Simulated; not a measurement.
# C3H4OSi: vertical energies of changing the electron count

What does it cost to change the electron count of C3H4OSi? Wanted for C3H4OSi: vertical energies of changing the electron count. SMILES: O=C=C=C[SiH3].

Program: an electronic-structure code through its Python package. Level of theory: r2SCAN/def2-SVPD. These are calculated values, not measurements.

## 1. The system

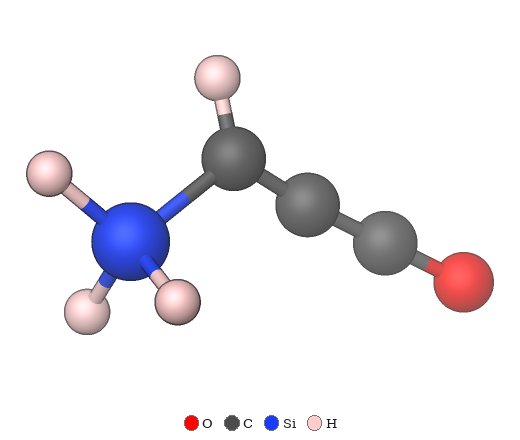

The starting structure, viewed from a chosen angle; oxygen red, carbon dark grey, silicon blue, hydrogen pink.

The script holds or builds the structure itself.

## 2. The code

File run_ip.py:

```python
import dft as az


def total_energy(molecule, charge=0, unpaired=0):
    calc = molecule.calculation().basis(gaussian="def2-SVPD").functional("r2scan")
    if charge:
        calc = calc.charge(charge)
    if unpaired:
        calc = calc.spin("collinear", total=unpaired)
    report = calc.run().report
    if report["published_state_doubts"]:
        print("  doubts:", report["published_state_doubts"])
    return report["free_energy_ev"]

mol = (
    az.Crystal.molecule()
    .atom("O", (2.5372, -2.4873, -0.0381))
    .atom("C", (1.814, -1.4855, -0.1537))
    .atom("C", (1.0961, -0.5009, -0.2704))
    .atom("C", (0.4616, 0.5707, -0.3747))
    .atom("Si", (-1.3044, 0.5731, 0.2608))
    .atom("H", (0.7566, 1.4717, -0.8547))
    .atom("H", (-1.8947, 1.9063, 0.02))
    .atom("H", (-2.084, -0.4494, -0.3902))
    .atom("H", (-1.294, 0.3549, 1.7839))
)

parent = total_energy(mol, 0, 0)
cation = total_energy(mol, 1, 1)
print(f"E(N)   = {parent:.5f} eV")
print(f"E(N-1) = {cation:.5f} eV  (1 unpaired)")
print(f"vertical ionisation energy {cation - parent:.3f} eV")
anion = total_energy(mol, -1, 1)
print(f"E(N+1) = {anion:.5f} eV  (1 unpaired)")
print(f"vertical electron affinity {parent - anion:.3f} eV" + ("" if anion < parent else " (unbound in this basis)"))
print(f"fundamental gap IP - EA = {cation + anion - 2 * parent:.3f} eV")
```

## 3. The input behind the calls

The engine receives this input (first run):

```yaml
crystal:
  periodic: [false, false, false]
  atoms:
    - { symbol: O, position_ang: [2.5372, -2.4873, -0.0381] }
    - { symbol: C, position_ang: [1.814, -1.4855, -0.1537] }
    - { symbol: C, position_ang: [1.0961, -0.5009, -0.2704] }
    - { symbol: C, position_ang: [0.4616, 0.5707, -0.3747] }
    - { symbol: Si, position_ang: [-1.3044, 0.5731, 0.2608] }
    - { symbol: H, position_ang: [0.7566, 1.4717, -0.8547] }
    - { symbol: H, position_ang: [-1.8947, 1.9063, 0.02] }
    - { symbol: H, position_ang: [-2.084, -0.4494, -0.3902] }
    - { symbol: H, position_ang: [-1.294, 0.3549, 1.7839] }
basis:
  gaussian:
    orbitals: def2-SVPD
hamiltonian:
  xc: r2scan
```

## 4. Running it

Started as:

```
$ python run_ip.py
```

What it wrote:

```text
E(N)   = -13087.74938 eV
E(N-1) = -13078.99727 eV  (1 unpaired)
vertical ionisation energy 8.752 eV
E(N+1) = -13089.13912 eV  (1 unpaired)
vertical electron affinity 1.390 eV
fundamental gap IP - EA = 7.362 eV
```

It took 41 s on 1 thread of Arm Neoverse V1, shared host; peak memory 0.3 GiB.

## 5. Inputs of later runs

The engine's inputs for the other runs:

Run 2, against run 1:

```diff
@@ -17,0 +18,4 @@
+magnetization:
+  spin_polarized: true
+  initial_magnetization: 1.0
+total_charge: 1.0
```

Run 3, against run 1:

```diff
@@ -17,0 +18,4 @@
+magnetization:
+  spin_polarized: true
+  initial_magnetization: 1.0
+total_charge: -1.0
```

## 6. Run by run

The 3 runs, in the order started:

```csv
run,system,unpaired or total moment,energy (eV),<S²>,SCF cycles,CPU time (s)
1,C3H4OSi,not set,-13087.7494,0.00,17,6.8
2,"C3H4OSi, charge +1",1,-13078.9973,0.76,29,18
3,"C3H4OSi, charge -1",1,-13089.1391,0.76,21,16
```

Totals carry meaning only in balanced differences at one level of theory.

## 7. What came out

| quantity | value |
| --- | --- |
| vertical ionisation energy | 8.752 eV |
| vertical electron affinity | 1.390 eV |
| runs compared | 3 |

**Reading.** The ionisation energy is a difference of two total energies at the neutral geometry. The anion lies below the neutral molecule at this geometry. At this unrelaxed geometry removing an electron costs 8.75 eV and adding one releases 1.39 eV. The geometry is a force-field or estimated start, not a minimum of this method, and the basis set is short of its limit. All parts are taken at fixed geometry, without zero-point energy. At an unrelaxed start these energies can be a whole eV from those at the minimum, and a small affinity can change sign.
